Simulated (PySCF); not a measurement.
# B₃H₆NO: NMR shifts at several levels of theory, part 2 of 2

PySCF 2.14.0. Atoms count from 0. The steps go on from the part before.

## 9. Nuclear shieldings: KT2/pcSseg-2

What the job is given:

```
{"job": {"kind": "nmr", "xc": "KT2", "basis": "pcSseg-2", "pop": false}, "charge": 0, "multiplicity": 1}
B      2.381384     0.108297     0.569341
N      0.995788     0.367326     0.508295
B     -0.013405    -0.561166     0.097999
O     -1.305065    -0.180423     0.090939
B     -2.603296     0.120784     0.066350
H      2.786885    -0.983258     0.250148
H      3.132275     0.980565     0.939221
H      0.674377     1.292237     0.781610
H      0.280785    -1.679212    -0.242352
H     -3.076004     0.589978    -0.945529
H     -3.266656    -0.072889     1.061468
```

With the program's defaults for keys left out, this is: GIAO KT2/pcSseg-2 NMR shielding, non-relativistic, gas phase.

Output:

```text
coarse grid: 9128 points
cycle   1  E = -211.6597922043  dE =  3.357e-01  |g| = 8.347e-01  |ddm| = 3.184e+00
cycle   2  E = -211.0088798127  dE =  6.509e-01  |g| = 1.912e+00  |ddm| = 1.215e+00
cycle   3  E = -211.7775925618  dE = -7.687e-01  |g| = 2.594e-01  |ddm| = 9.701e-01
cycle   4  E = -211.7914895474  dE = -1.390e-02  |g| = 1.222e-01  |ddm| = 2.486e-01
cycle   5  E = -211.7943114648  dE = -2.822e-03  |g| = 4.581e-02  |ddm| = 8.614e-02
cycle   6  E = -211.7948084858  dE = -4.970e-04  |g| = 1.180e-02  |ddm| = 3.597e-02
cycle   7  E = -211.7948415312  dE = -3.305e-05  |g| = 2.586e-03  |ddm| = 1.334e-02
cycle   8  E = -211.7948433543  dE = -1.823e-06  |g| = 6.581e-04  |ddm| = 3.545e-03
final grid: 88056 points
cycle   9  E = -211.8185671898  dE = -3.338e-04  |g| = 3.916e-03  |ddm| = 3.843e-01
cycle  10  E = -211.8185675304  dE = -3.405e-07  |g| = 3.530e-03  |ddm| = 8.866e-03
cycle  11  E = -211.8185704963  dE = -2.966e-06  |g| = 1.659e-03  |ddm| = 4.681e-03
cycle  12  E = -211.8185709802  dE = -4.839e-07  |g| = 5.641e-04  |ddm| = 1.130e-03
cycle  13  E = -211.8185710442  dE = -6.398e-08  |g| = 1.325e-04  |ddm| = 4.208e-04
cycle  14  E = -211.8185710485  dE = -4.272e-09  |g| = 2.593e-05  |ddm| = 1.987e-04
cycle  15  E = -211.8185710486  dE = -1.780e-10  |g| = 6.319e-06  |ddm| = 2.689e-05
converged SCF energy = -211.8185710486

GIAO shielding tensors (ppm)
atom      isotropic    diamagn.    paramagn.     s11        s22        s33       span
  0 B       52.614     192.021    -139.407     14.296     26.075    117.472    103.176
  1 N       88.631     317.589    -228.958    -34.976     91.829    209.040    244.016
  2 B       73.359     198.151    -124.792     54.784     71.198     94.097     39.313
  3 O       28.626     393.293    -364.667    -92.272     14.886    163.263    255.536
  4 B       57.755     195.563    -137.808     11.421     59.501    102.343     90.923
  5 H       25.819      28.946      -3.127     23.652     26.421     27.383      3.731
  6 H       25.889      27.892      -2.003     24.333     26.356     26.978      2.645
  7 H       25.123      33.353      -8.231     22.903     25.678     26.788      3.885
  8 H       26.244      28.455      -2.210     24.275     26.619     27.838      3.563
  9 H       25.728      28.990      -3.262     25.129     25.814     26.243      1.114
 10 H       25.730      27.915      -2.185     25.121     25.806     26.264      1.144
```

Run time: 32 s. Hardware: 1 thread of Arm Neoverse V2, shared host; peak memory 0.75 GiB.

Key values: δ B0 45.7, B4 40.5, B2 24.9, N1 171.5, H7 6.05, H9 5.45 ppm (means over like atoms).

## 10. NMR shieldings: KT3/pcSseg-2

Same as in step 9 but for these lines:

```diff
@@ -1,2 +1,2 @@
-{"job": {"kind": "nmr", "xc": "KT2", "basis": "pcSseg-2", "pop": false}, "charge": 0, "multiplicity": 1}
+{"job": {"kind": "nmr", "xc": "KT3", "basis": "pcSseg-2", "pop": false}, "charge": 0, "multiplicity": 1}
 B      2.381384     0.108297     0.569341
```

Method: GIAO KT3/pcSseg-2 NMR shielding, non-relativistic, gas phase.

Output:

```text
coarse grid: 9128 points
cycle   1  E = -211.4081406646  dE =  3.159e-01  |g| = 8.346e-01  |ddm| = 2.864e+00
cycle   2  E = -210.7774589540  dE =  6.307e-01  |g| = 1.883e+00  |ddm| = 1.284e+00
cycle   3  E = -211.5276580524  dE = -7.502e-01  |g| = 2.560e-01  |ddm| = 9.983e-01
cycle   4  E = -211.5411331756  dE = -1.348e-02  |g| = 1.209e-01  |ddm| = 2.444e-01
cycle   5  E = -211.5438913964  dE = -2.758e-03  |g| = 4.566e-02  |ddm| = 8.198e-02
cycle   6  E = -211.5443878059  dE = -4.964e-04  |g| = 1.140e-02  |ddm| = 3.496e-02
cycle   7  E = -211.5444186250  dE = -3.082e-05  |g| = 2.393e-03  |ddm| = 1.208e-02
cycle   8  E = -211.5444201989  dE = -1.574e-06  |g| = 5.983e-04  |ddm| = 3.184e-03
final grid: 88056 points
cycle   9  E = -211.5662812841  dE = -3.188e-04  |g| = 9.074e-03  |ddm| = 2.424e-01
cycle  10  E = -211.5662291204  dE =  5.216e-05  |g| = 1.915e-02  |ddm| = 1.342e-02
cycle  11  E = -211.5662958910  dE = -6.677e-05  |g| = 1.288e-03  |ddm| = 8.537e-03
cycle  12  E = -211.5662962991  dE = -4.081e-07  |g| = 4.594e-04  |ddm| = 2.124e-03
cycle  13  E = -211.5662963540  dE = -5.492e-08  |g| = 1.439e-04  |ddm| = 6.483e-04
cycle  14  E = -211.5662963597  dE = -5.625e-09  |g| = 3.622e-05  |ddm| = 1.751e-04
cycle  15  E = -211.5662963599  dE = -2.557e-10  |g| = 1.702e-05  |ddm| = 3.031e-05
converged SCF energy = -211.5662963599

GIAO shielding tensors (ppm)
atom      isotropic    diamagn.    paramagn.     s11        s22        s33       span
  0 B       54.195     192.192    -137.997     18.651     27.236    116.697     98.047
  1 N       94.950     318.663    -223.713    -24.226    100.381    208.695    232.921
  2 B       74.012     197.939    -123.927     55.637     71.945     94.455     38.818
  3 O       42.549     396.442    -353.894    -71.500     28.627    170.519    242.019
  4 B       59.737     195.244    -135.507     16.646     60.156    102.409     85.763
  5 H       26.126      29.345      -3.218     23.997     26.699     27.683      3.686
  6 H       26.193      28.047      -1.854     24.620     26.634     27.324      2.703
  7 H       25.465      33.390      -7.925     23.126     26.016     27.253      4.127
  8 H       26.536      29.087      -2.551     24.566     26.904     28.138      3.571
  9 H       26.038      29.258      -3.220     25.433     26.024     26.655      1.222
 10 H       26.040      28.207      -2.168     25.426     26.016     26.676      1.250
```

It took 32 s on 1 thread of Arm Neoverse V2, shared host; peak memory 0.75 GiB.

Key values: δ B0 44.4, B4 38.9, B2 24.6, N1 163.8, H7 5.89, H9 5.32 ppm (means over like atoms).

## 11. Shielding tensors: B97-D/pcSseg-2

Same as in step 10 but for these lines:

```diff
@@ -1,2 +1,2 @@
-{"job": {"kind": "nmr", "xc": "KT3", "basis": "pcSseg-2", "pop": false}, "charge": 0, "multiplicity": 1}
+{"job": {"kind": "nmr", "xc": "B97-D", "basis": "pcSseg-2", "pop": false}, "charge": 0, "multiplicity": 1}
 B      2.381384     0.108297     0.569341
```

Level: GIAO B97-D/pcSseg-2 NMR shielding, non-relativistic, gas phase.

Output:

```text
coarse grid: 9128 points
cycle   1  E = -208.0689345296  dE =  2.903e-01  |g| = 8.377e-01  |ddm| = 2.180e+00
cycle   2  E = -207.4562063508  dE =  6.127e-01  |g| = 1.887e+00  |ddm| = 1.181e+00
cycle   3  E = -208.1838173424  dE = -7.276e-01  |g| = 2.609e-01  |ddm| = 9.236e-01
cycle   4  E = -208.1974653209  dE = -1.365e-02  |g| = 1.224e-01  |ddm| = 2.240e-01
cycle   5  E = -208.2001925306  dE = -2.727e-03  |g| = 4.634e-02  |ddm| = 7.769e-02
cycle   6  E = -208.2006909494  dE = -4.984e-04  |g| = 1.205e-02  |ddm| = 3.430e-02
cycle   7  E = -208.2007250914  dE = -3.414e-05  |g| = 2.532e-03  |ddm| = 1.200e-02
cycle   8  E = -208.2007268041  dE = -1.713e-06  |g| = 6.210e-04  |ddm| = 2.988e-03
final grid: 88056 points
cycle   9  E = -208.2097359338  dE = -1.837e-04  |g| = 6.293e-03  |ddm| = 6.432e-02
cycle  10  E = -208.2097216233  dE =  1.431e-05  |g| = 1.038e-02  |ddm| = 1.220e-02
cycle  11  E = -208.2097444723  dE = -2.285e-05  |g| = 1.666e-03  |ddm| = 5.623e-03
cycle  12  E = -208.2097451698  dE = -6.975e-07  |g| = 3.558e-04  |ddm| = 1.820e-03
cycle  13  E = -208.2097451892  dE = -1.941e-08  |g| = 2.228e-04  |ddm| = 3.255e-04
cycle  14  E = -208.2097451985  dE = -9.225e-09  |g| = 5.377e-05  |ddm| = 1.325e-04
cycle  15  E = -208.2097451990  dE = -5.693e-10  |g| = 1.345e-05  |ddm| = 4.518e-05
converged SCF energy = -208.2097451990

GIAO shielding tensors (ppm)
atom      isotropic    diamagn.    paramagn.     s11        s22        s33       span
  0 B       50.301     192.512    -142.210     14.102     22.240    114.561    100.458
  1 N       91.514     320.372    -228.858    -29.761     94.342    209.961    239.722
  2 B       70.258     196.721    -126.463     50.776     68.083     91.915     41.139
  3 O       40.341     406.631    -366.290    -77.137     28.098    170.062    247.199
  4 B       56.375     194.524    -138.149     12.055     56.019    101.051     88.996
  5 H       26.056      29.373      -3.317     23.740     26.746     27.682      3.942
  6 H       26.137      28.636      -2.499     24.390     26.701     27.320      2.930
  7 H       25.534      33.399      -7.865     23.204     26.153     27.244      4.040
  8 H       26.493      29.778      -3.285     24.596     26.898     27.986      3.389
  9 H       25.994      29.655      -3.661     25.518     25.929     26.535      1.017
 10 H       25.996      28.886      -2.890     25.511     25.919     26.558      1.047
```

Wall time 31 s (1 thread of Arm Neoverse V2, shared host); peak memory 0.75 GiB.

This run: δ B0 46.1, B4 40.0, B2 26.1, N1 166.4, H7 5.86, H9 5.40 ppm (means over like atoms).

## 12. Nuclear shieldings: B3LYP/pcSseg-2

Same as in step 11 but for these lines:

```diff
@@ -1,2 +1,2 @@
-{"job": {"kind": "nmr", "xc": "B97-D", "basis": "pcSseg-2", "pop": false}, "charge": 0, "multiplicity": 1}
+{"job": {"kind": "nmr", "xc": "B3LYP", "basis": "pcSseg-2", "pop": false}, "charge": 0, "multiplicity": 1}
 B      2.381384     0.108297     0.569341
```

Level: GIAO B3LYP/pcSseg-2 NMR shielding, non-relativistic, gas phase.

Output:

```text
coarse grid: 9128 points
cycle   1  E = -208.2627907835  dE =  3.410e-01  |g| = 7.441e-01  |ddm| = 2.146e+00
cycle   2  E = -208.0323117719  dE =  2.305e-01  |g| = 1.324e+00  |ddm| = 8.874e-01
cycle   3  E = -208.3587108319  dE = -3.264e-01  |g| = 1.414e-01  |ddm| = 5.966e-01
cycle   4  E = -208.3623330662  dE = -3.622e-03  |g| = 6.285e-02  |ddm| = 1.118e-01
cycle   5  E = -208.3630739085  dE = -7.408e-04  |g| = 1.917e-02  |ddm| = 3.613e-02
cycle   6  E = -208.3631573889  dE = -8.348e-05  |g| = 3.517e-03  |ddm| = 1.385e-02
cycle   7  E = -208.3631602735  dE = -2.885e-06  |g| = 6.811e-04  |ddm| = 3.727e-03
final grid: 88056 points
cycle   8  E = -208.3748581989  dE = -9.332e-05  |g| = 5.365e-03  |ddm| = 4.749e-02
cycle   9  E = -208.3748499191  dE =  8.280e-06  |g| = 8.272e-03  |ddm| = 6.166e-03
cycle  10  E = -208.3748638265  dE = -1.391e-05  |g| = 4.353e-04  |ddm| = 3.619e-03
cycle  11  E = -208.3748638570  dE = -3.047e-08  |g| = 2.689e-04  |ddm| = 5.631e-04
cycle  12  E = -208.3748638720  dE = -1.500e-08  |g| = 7.166e-05  |ddm| = 2.090e-04
cycle  13  E = -208.3748638727  dE = -7.622e-10  |g| = 2.604e-05  |ddm| = 4.699e-05
converged SCF energy = -208.3748638727

GIAO shielding tensors (ppm)
atom      isotropic    diamagn.    paramagn.     s11        s22        s33       span
  0 B       46.175     190.152    -143.977      7.664     16.100    114.761    107.097
  1 N       86.623     319.744    -233.121    -41.187     89.978    211.079    252.266
  2 B       67.465     193.798    -126.333     45.389     65.232     91.774     46.386
  3 O       35.299     405.542    -370.244    -89.792     23.708    171.980    261.772
  4 B       52.588     192.327    -139.739      4.002     52.444    101.317     97.315
  5 H       26.001      29.154      -3.153     23.647     26.627     27.731      4.084
  6 H       26.093      28.735      -2.642     24.301     26.587     27.391      3.090
  7 H       25.518      33.199      -7.682     23.066     26.231     27.257      4.190
  8 H       26.486      29.683      -3.197     24.518     26.904     28.035      3.516
  9 H       25.998      29.530      -3.532     25.482     25.916     26.596      1.114
 10 H       26.001      28.902      -2.901     25.476     25.905     26.620      1.144
```

Wall time 22 s (1 thread of Arm Neoverse V2, shared host); peak memory 0.96 GiB.

This run: δ B0 50.2, B4 43.8, B2 28.9, N1 171.9, H7 5.87, H9 5.39 ppm (means over like atoms).

## 13. Comparing the runs: NMR shifts

Shifts (ppm) of some atoms, chosen among heavy atoms and hydrogens apart, means over like atoms, with basis size and wall time:

```
           run    H7    H9    B0    B4    B2     N1     O3  functions  time
   HF/pcSseg-2  5.26  4.98  48.7  42.6  30.8  142.2  218.5        264  13 s
  LDA/pcSseg-2  6.48  5.83  54.6  48.3  29.3  193.5  337.9        264  27 s
  PBE/pcSseg-2  6.17  5.63  49.6  43.2  27.1  179.7  313.7        264  32 s
 BLYP/pcSseg-2  6.02  5.50  49.0  42.4  27.1  179.6  310.0        264  32 s
 BP86/pcSseg-2  6.11  5.59  48.9  42.6  27.0  176.6  307.6        264  32 s
 OPBE/pcSseg-2  6.09  5.58  46.9  40.8  26.0  166.5  292.0        264  33 s
  KT2/pcSseg-2  6.05  5.45  45.7  40.5  24.9  171.5  295.7        264  32 s
  KT3/pcSseg-2  5.89  5.32  44.4  38.9  24.6  163.8  281.3        264  32 s
B97-D/pcSseg-2  5.86  5.40  46.1  40.0  26.1  166.4  284.9        264  31 s
B3LYP/pcSseg-2  5.87  5.39  50.2  43.8  28.9  171.9  290.6        264  22 s
```

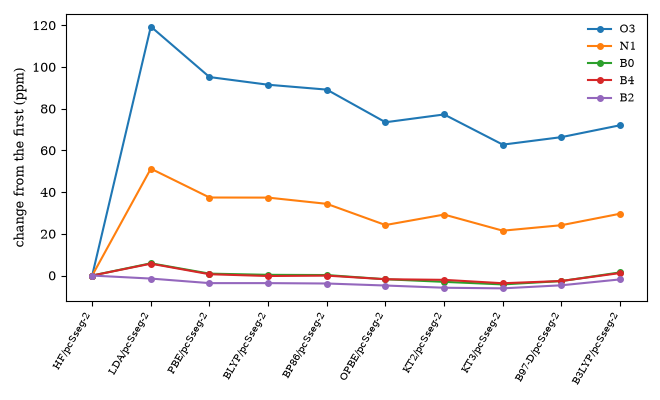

How five of the tabulated atoms move from run to run.

## 14. What came out

What follows sums up all 2 parts.

| quantity | value |
| --- | --- |
| point group | Cs |
| rotational constants (main isotopes) | 31.40, 2.29, 2.17 GHz |
| 1H shifts against TMS (HF/pcSseg-2, means over atoms taken as alike) | 5.26, 5.08, 4.98, 4.58 ppm |
| 11B shifts against BF3·OEt2 (HF/pcSseg-2) | 48.7, 42.6, 30.8 ppm |
| 15N shifts against NH3 (HF/pcSseg-2) | 142.2 ppm |
| 17O shifts against H2O (HF/pcSseg-2) | 218.5 ppm |
| range of the shift of O3 | 218.5 to 337.9 ppm |

What this shows: Single values in the summary come from the first run of each kind that ended normally (HF/pcSseg-2), which need not be the best level. Over 9 steps the energy fell by 0.338 eV; of the close pairs, B2–O3 changed most, 1.262 to 1.347 Å. Across the 10 runs the shift of O3 moves most, between 218.5 (HF/pcSseg-2) and 337.9 ppm (LDA/pcSseg-2).
